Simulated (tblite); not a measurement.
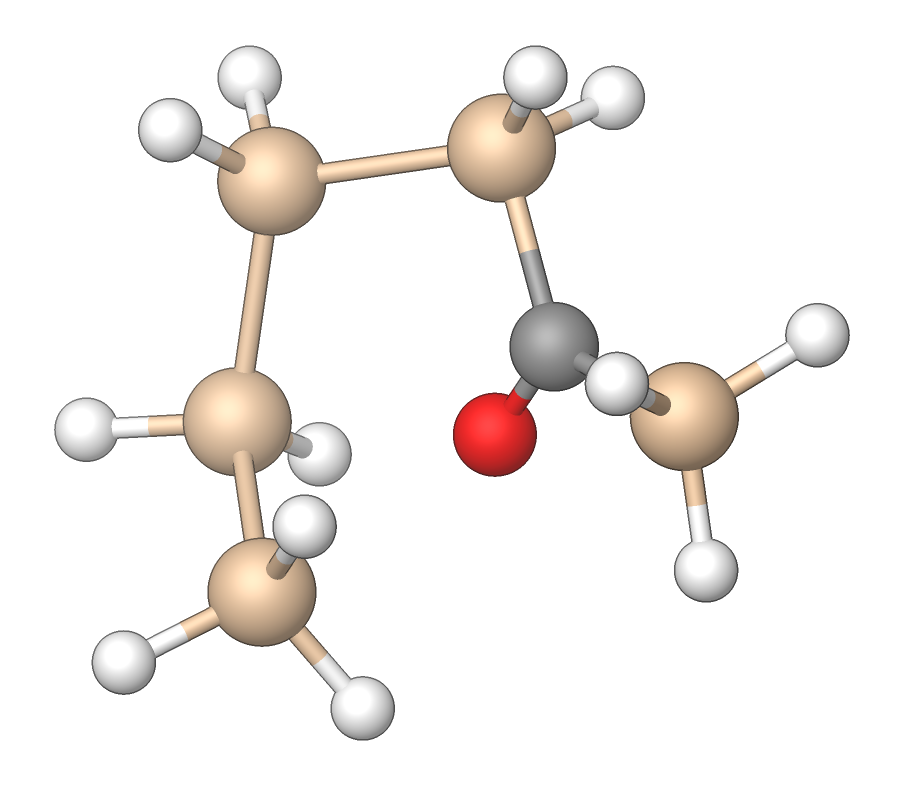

Colours: oxygen red, carbon grey, silicon light orange, hydrogen white.

The computed structure is the end point of a GFN2-xTB optimisation. A GFN2-xTB frequency run at this geometry shows a minimum.

Q: Which formula does it have?

A: CH₁₂OSi₅, 19 atoms: 1 carbon, 12 hydrogen, 1 oxygen and 5 silicon.

Q: Name functional groups in it.

A: Among them: Si–H bond.

Q: What is its SMILES?

A: O=C([SiH3])[SiH2][SiH2][SiH2][SiH3]

Q: How many bonds of each kind are drawn?

A: 12 Si–H, 3 Si–Si, 2 C–Si, 1 C–O.

Q: Describe its rings.

A: It has no ring.

Timing: the GFN2-xTB harmonic vibrations run behind this (19 atoms in its input) took 1.2 s of wall time on one thread of Arm Neoverse V1, with a peak memory of 0.18 GiB. The host was shared with other jobs.
